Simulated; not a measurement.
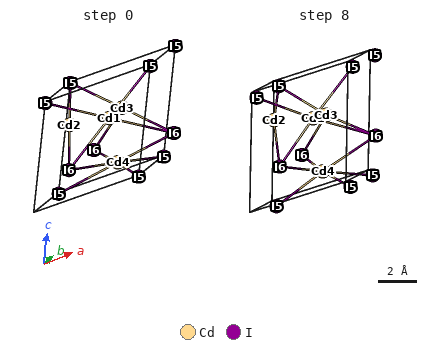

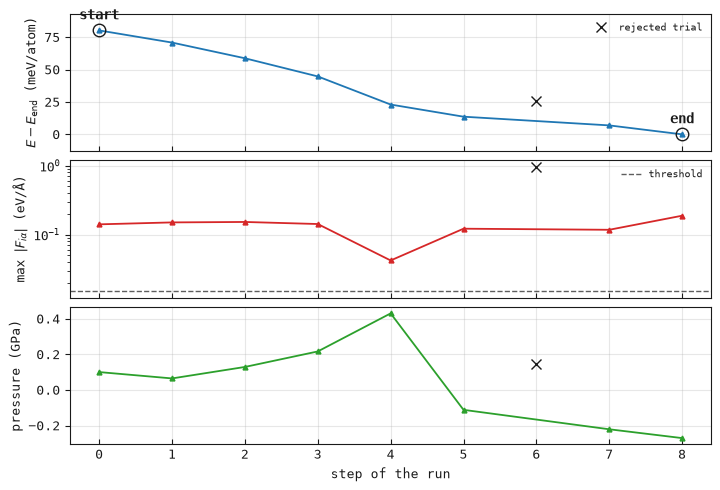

First and last geometry of a relaxation of crystalline Cd2I (built on the cubic Laves (C15)_227 type) (coarse preliminary run), with the history of the run. Style: ball-and-stick. Shown: the cell of the calculation, reduced to other axes, slightly off an axis. Lengths and directions refer to the drawn axes.

Theory: DFT PBE, scalar-relativistic, plane waves, PAW. Settings: plane-wave cutoff 420 eV; k-point mesh 6 × 6 × 6; occupations gaussian; smearing width 0.1 eV; no spin polarisation; cell and atoms relaxed; force threshold 0.015 eV/Å; at most 120 steps.

### Did the run converge, and what did it change?

The run was cut off at its time limit before the relaxation converged, so the last structure is only a point on the way. After 7 accepted moves (8 points after the start) the energy has fallen by 80.2 meV per atom. The largest force component goes from 0.14 to 0.19 eV/Å. The pressure goes from 0.10 to −0.27 GPa. The line search rejected the trial step at point 6 of the run. The atom that moves furthest relative to the cell is I5 (0.33 Å roughly along [3 −1 −3]). By element the largest moves are I 0.33 Å, Cd 0.30 Å. The volume changes by +5.4 %, with a 6.172 → 5.600 Å (−9.3 %), b 6.243 → 6.133 Å (−1.8 %), c 6.258 → 6.602 Å (+5.5 %), α 62.2° → 72.2°, β 62.0° → 69.0°, γ 61.0° → 63.5°. Among the contacts that change: Cd2–I5 3.542 → 3.118 Å, Cd4–I5 3.757 → 3.347 Å, Cd1–I6 3.575 → 3.170 Å, Cd4–I6 3.727 → 3.419 Å. The space group stays P1 (No. 1). The run took 20 min on 1 thread of Arm Neoverse V2 (shared host), peak memory 1.1 GiB.

```json
{"step": "0", "E − E(0), meV/atom": "0.00", "largest force component, eV/Å": "0.1411", "pressure, GPa": "0.10", "volume, Å³/atom": "29.517", "note": ""}
{"step": "1", "E − E(0), meV/atom": "-9.38", "largest force component, eV/Å": "0.1505", "pressure, GPa": "0.06", "volume, Å³/atom": "29.577", "note": ""}
{"step": "2", "E − E(0), meV/atom": "-21.50", "largest force component, eV/Å": "0.1528", "pressure, GPa": "0.13", "volume, Å³/atom": "29.620", "note": ""}
{"step": "3", "E − E(0), meV/atom": "-35.51", "largest force component, eV/Å": "0.1426", "pressure, GPa": "0.22", "volume, Å³/atom": "29.720", "note": ""}
{"step": "4", "E − E(0), meV/atom": "-57.23", "largest force component, eV/Å": "0.0422", "pressure, GPa": "0.43", "volume, Å³/atom": "30.041", "note": ""}
{"step": "5", "E − E(0), meV/atom": "-66.61", "largest force component, eV/Å": "0.1220", "pressure, GPa": "-0.11", "volume, Å³/atom": "30.901", "note": ""}
{"step": "6", "E − E(0), meV/atom": "-54.67", "largest force component, eV/Å": "0.9679", "pressure, GPa": "0.15", "volume, Å³/atom": "31.110", "note": "rejected"}
{"step": "7", "E − E(0), meV/atom": "-73.33", "largest force component, eV/Å": "0.1176", "pressure, GPa": "-0.22", "volume, Å³/atom": "31.054", "note": ""}
{"step": "8", "E − E(0), meV/atom": "-80.24", "largest force component, eV/Å": "0.1883", "pressure, GPa": "-0.27", "volume, Å³/atom": "31.100", "note": ""}
```
